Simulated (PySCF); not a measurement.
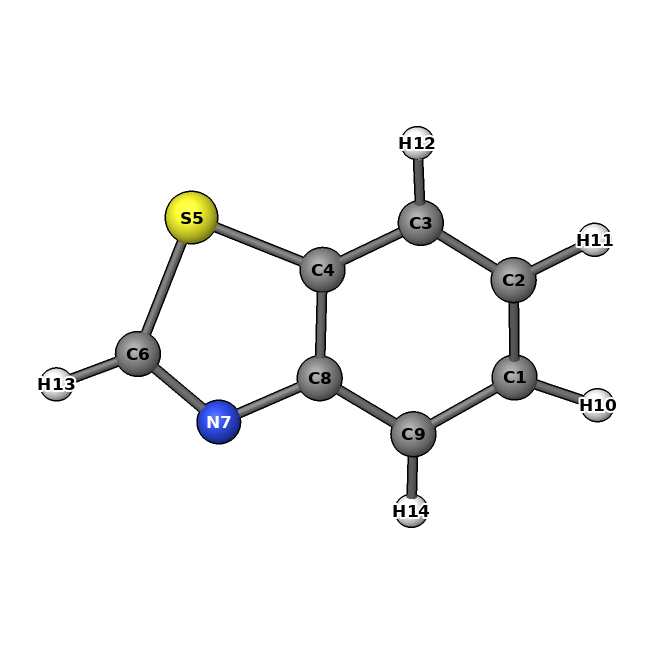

The questions are on isotropic NMR shieldings of the H atoms. Geometry: a frame of a GFN2-xTB molecular-dynamics simulation, not a minimum. Level of theory: GIAO PBE0/pcSseg-1 NMR shielding, non-relativistic, gas phase (PySCF 2.14.0).

Q: Which H atom is the most shielded (lowest chemical shift)?

A: H10 (23.40 ppm).

Q: Which H atom is the least shielded (highest chemical shift)?

A: H13 (22.32 ppm).

Q: How wide is the range of H shifts?

A: 1.08 ppm.

List the isotropic NMR shieldings of the H atoms.

```csv
atom,σ (ppm)
H10,23.40
H11,22.75
H12,22.99
H13,22.32
H14,23.07
```

The PBE0/pcSseg-1 NMR shielding run behind this (14 atoms in its input) took 62 s of wall time on one thread (processor not recorded).
